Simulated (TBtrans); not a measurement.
# Electron transmission: five In atoms in a B chain

The transmission of five In atoms in a B chain, at zero bias (LDA in SIESTA and TBtrans, DZP basis). The grey steps count the channels that the perfect lead has open at each energy, the most that could pass. The atoms stand where they were built, without relaxation. Spin–orbit coupling is left out. Both spins are treated alike.

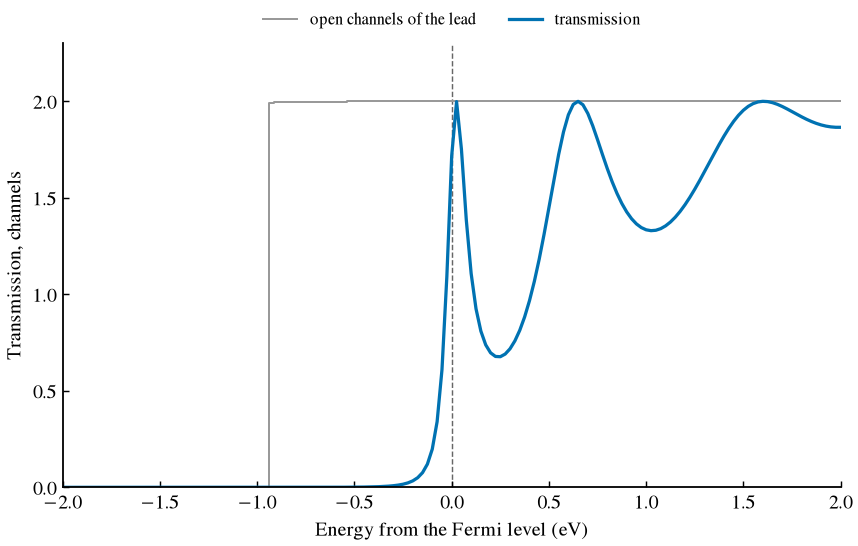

At the Fermi level the lead offers two channels for each spin, of which 1.72 get through. That makes a conductance of 1.72 G₀ (G₀ = 2e²/h) at low temperature; averaged over the energies that count at 300 K it is 1.36 G₀. From 1.5 to 1.8 eV over 95 % of what the lead offers passes. The leads are straight, evenly spaced chains, which a free chain of such atoms needn't be.

Values given without a source come from calculations.

Run time: 2.8 s on 4 MPI ranks of Arm Neoverse N1, shared host (TBtrans, transmission, LDA, In5B14, 19 atoms, k-mesh 1×1×2, basis DZP, transverse mesh 1×1). The earlier runs whose files it reads are not counted.
